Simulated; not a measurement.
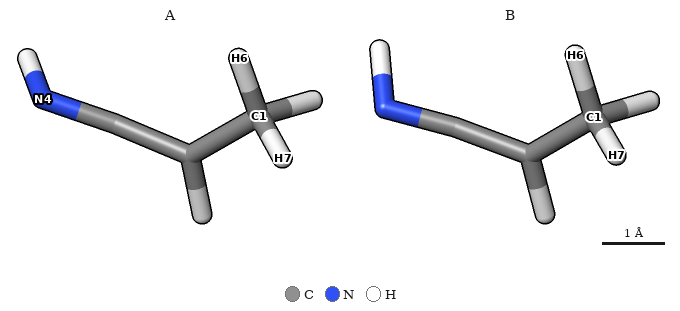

Two geometries of C$_{3}$H$_{5}$N (coarse preliminary run), drawn at one scale. One is the start of a relaxation, the other its converged end. A stick model, seen from a free direction.

These are results of RKS PBE-D4/def2-SVP, not measurements. Set-up: force threshold 0.03 eV/Å; at most 200 steps.

> Which of the two is the end point?

Structure A is the relaxed one. The start comes from a force field. The largest move after the best rigid fit is that of an H atom, 0.30 Å. By element the largest moves are H 0.30 Å, N 0.16 Å, C 0.09 Å. Among the contacts that change: H–N 1.108 → 1.035 Å, C–C 1.440 → 1.508 Å, C–N 1.179 → 1.238 Å, C–H 1.154 → 1.107 Å. Among the angles between lasting bonds that change: C–N–H 107.6° → 115.1°, H–C–H 103.6° → 107.7°, C–C–H 115.4° → 118.7°. The energy falls by 0.645 eV in 8 accepted moves (10 points after the start). The largest force component goes from 6.5 to 0.024 eV/Å. The line search rejected the trial steps at points 5, 8 of the run, counted from 0. The run took roughly 40 core-seconds on a shared host.
